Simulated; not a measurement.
```xyz
6
charge -1, multiplicity 1
C    -0.6235   -0.5774    0.9849
C    -0.0733    0.2818    0.1401
Zn    0.8756    0.6929   -1.3904
H    -0.6091   -1.6762    0.8884
H    -1.1628   -0.2468    1.8910
H     1.5930    1.5257   -2.5140
```

Work out the structure from the coordinates.

The species is C₂H₃Zn⁻. As SMILES it reads `C=[C-][ZnH]`. All atoms lie on one plane. Coordination, clear cases only: 1 C trigonal planar; 1 C bent.

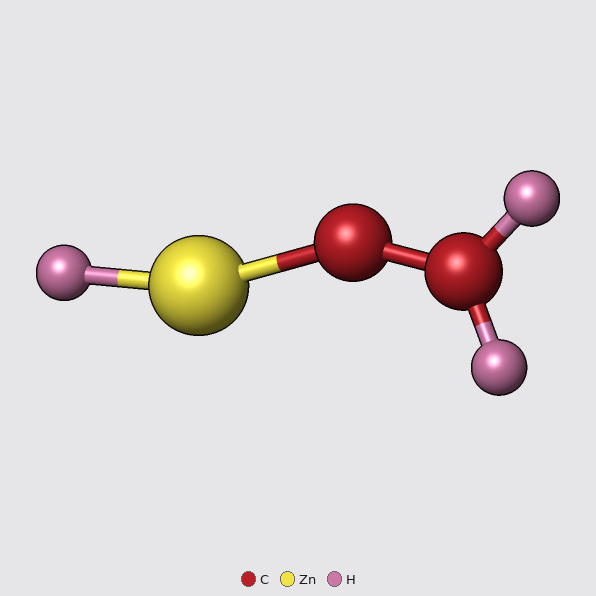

The picture comes from a calculation with the program.

Time and hardware: the r2SCAN-D4/def2-TZVPPD run behind this (6 atoms in its input) took 9 s of wall time on 2 threads of Arm Neoverse N1. The host was shared, and the program was a development build.
